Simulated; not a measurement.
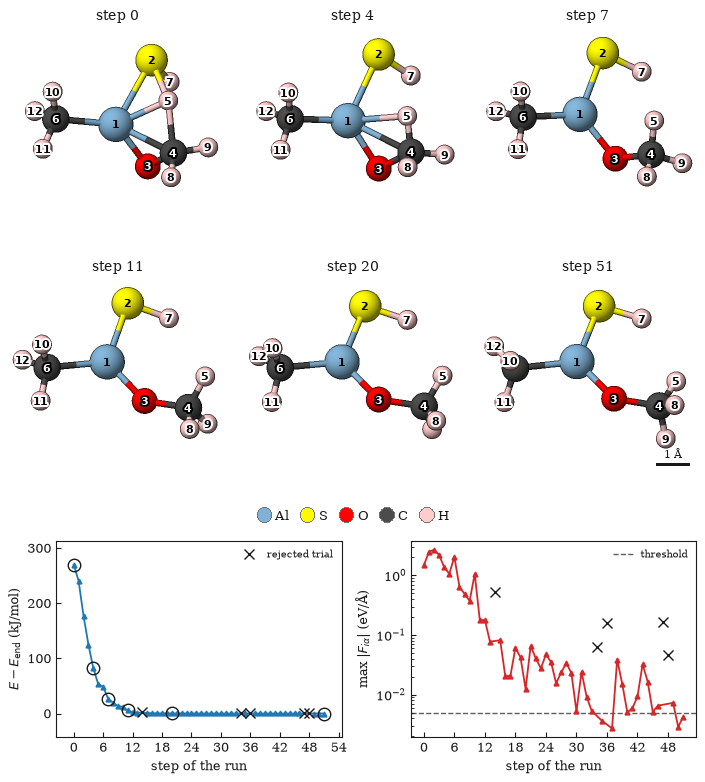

Frames of a relaxation of C2H7AlOS (started from a transition state, displaced along its imaginary mode), marked on the history of the run. The picture is a ball-and-stick view, seen at a tilt.

All numbers below come from RKS PBE0-D4/def2-TZVP.

Input
```yaml
crystal:
  periodic: [false, false, false]
  atoms:
    - {symbol: Al, position_ang: [-0.050881, -0.021775, -0.322960]}
    - {symbol: S, position_ang: [1.342648, 1.793951, -0.012976]}
    - {symbol: O, position_ang: [0.972599, -1.406585, -0.140374]}
    - {symbol: C, position_ang: [0.792486, -0.981052, 1.226875]}
    - {symbol: H, position_ang: [0.895557, 0.602539, 1.061141]}
    - {symbol: C, position_ang: [-1.789929, 0.321530, -1.106403]}
    - {symbol: H, position_ang: [2.381187, 1.024830, -0.392586]}
    - {symbol: H, position_ang: [0.101462, -1.654099, 1.771930]}
    - {symbol: H, position_ang: [1.737182, -0.910014, 1.779883]}
    - {symbol: H, position_ang: [-2.260611, 1.199938, -0.656805]}
    - {symbol: H, position_ang: [-2.485187, -0.517499, -1.040797]}
    - {symbol: H, position_ang: [-1.636412, 0.548135, -2.167025]}
basis:
  gaussian: {orbitals: def2-TZVP}
hamiltonian: {xc: pbe0, dispersion: d4}
relax: {f_tol: 0.005, max_steps: 200}
```

Launched with:
```bash
dft run in.yaml --threads 8 --pin off --events-out ev --progress --plain --max-ram 19148MiB
```

Q: What happens along the run?

A: After 46 accepted moves (51 points after the start) the energy has fallen by 270.0 kJ/mol. The largest force component goes from 1.5 to 0.0043 eV/Å. The line search rejected the trial steps at points 14, 34, 36, 47, 48 of the run, counted from 0. The forces were under the threshold at step 35 (counted from 0), but the run went on from there. The largest move after the best rigid fit is that of H5, 1.56 Å. Largest moves by element: H 1.56 Å, O 1.36 Å, S 0.92 Å, Al 0.50 Å, C 0.49 Å. Among the contacts that change: S2–H5 1.665 → 3.435 Å, Al1–H5 1.789 → 3.074 Å, Al1–C4 2.008 → 2.875 Å, C4–H5 1.596 → 1.098 Å. Bonds break, among them: Al1–H5 (1.79 → 3.07 Å), S2–H5 (1.67 → 3.43 Å). Among the angles between lasting bonds that change: Al1–O3–C4 77.9° → 138.1°, O3–Al1–C6 135.6° → 119.7°, S2–Al1–O3 104.9° → 119.3°. Among other motions, groups turn about Al1–C6 by about 70°, Al1–O3 by about 65°, Al1–S2 by about 35°. The run took 98 s on 8 threads of Arm Neoverse V2 (shared host). From step 0 to 4: H5 moves most (0.54 Å), energy −188.0 kJ/mol. From step 4 to 7: H5 moves most (0.52 Å), energy −55.0 kJ/mol. From step 7 to 11: H5 moves most (0.66 Å), energy −21.6 kJ/mol. From step 11 to 20: H5 moves most (0.50 Å), energy −5.26 kJ/mol. From step 20 to 51: H9 moves most (0.48 Å), energy −0.27 kJ/mol.

```tsv
step	E − E(0), kJ/mol	largest force component, eV/Å	note
0	0.00	1.4672	
1	-29.56	2.4759	
2	-92.92	2.6875	
3	-145.00	2.1879	
4	-187.99	1.3593	
5	-216.78	1.0616	
6	-221.44	2.0389	
7	-242.96	0.6368	
8	-250.39	0.4883	
9	-256.34	0.3725	
10	-257.94	1.0566	
12	-267.67	0.1777	
14	-267.33	0.5214	rejected
16	-269.56	0.0206	
19	-269.71	0.0422	
21	-269.81	0.0654	
23	-269.87	0.0276	
25	-269.91	0.0351	
27	-269.96	0.0235	
29	-269.98	0.0231	
32	-270.00	0.0092	
34	-270.00	0.0626	rejected
36	-269.89	0.1600	rejected
38	-270.02	0.0386	
40	-270.03	0.0050	
42	-270.03	0.0093	
45	-270.04	0.0051	
47	-269.91	0.1656	rejected
49	-270.04	0.0073	
51	-270.05	0.0043
```
